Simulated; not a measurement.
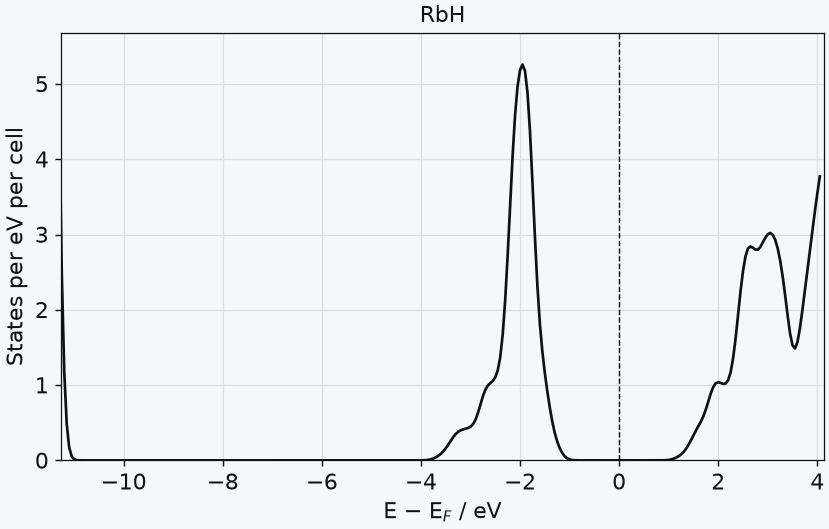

Density of states. Energies are counted from the Fermi level. The curve is built from the levels of the k mesh with Gaussians 0.3 eV wide, which also blur the band edges.

This input was run:

```
crystal:
  lattice:
    - [1.8704258002, -5.54112468, 0.0]
    - [1.8704258002, 5.54112468, 0.0]
    - [0.0, 0.0, 4.5989282334]
  atoms:
    - { symbol: Rb, position: [0.379824516, 0.620175484, 0.75] }
    - { symbol: Rb, position: [0.620175484, 0.379824516, 0.25] }
    - { symbol: H, position: [0.8824641299, 0.1175358701, 0.25] }
    - { symbol: H, position: [0.1175358701, 0.8824641299, 0.75] }
kpoints:
  mp_grid: { grid: [8, 8, 6] }
  band_path:
    path:
      - [0.0, 0.0, 0.0]
      - [-0.5, 0.5, 0.0]
      - [-0.2784855844, 0.7215144156, 0.0]
      - [0.2784855844, 0.2784855844, 0.0]
      - [0.0, 0.0, 0.5]
      - [0.2784855844, 0.2784855844, 0.5]
      - [-0.2784855844, 0.7215144156, 0.5]
      - [-0.5, 0.5, 0.5]
      - [0.0, 0.5, 0.0]
    npoints: 1
hamiltonian:
  xc: pbesol
scf:
  occupations: { method: fermi_dirac, width: 0.03 }
  n_extra_bands: 5
output:
  forces: true
  stress: true
  eigenvalues: true
```

Run as:
```bash
dft run input.yaml --threads 2 --pin off --max-ram 20275MiB --backend cpu --events-out ev --progress --plain --runs-dir out
```

Is there a gap at the Fermi level, and how wide?

Answer. There is a gap; over the k points computed it is 2.49 eV (indirect; the smallest direct gap is 2.68 eV).

Where is the tallest peak of the filled states in the window?

Answer. Within the window shown, the tallest peak of the filled states lies 0.7 eV under the valence-band top, at about 5.3 states per eV and cell.

The PBEsol single point behind this (4 atoms in its input) needed 2.4 s (wall time) on 2 threads of AMD EPYC 7R13 (Zen 3). The host was shared with other jobs. The program was a development build.
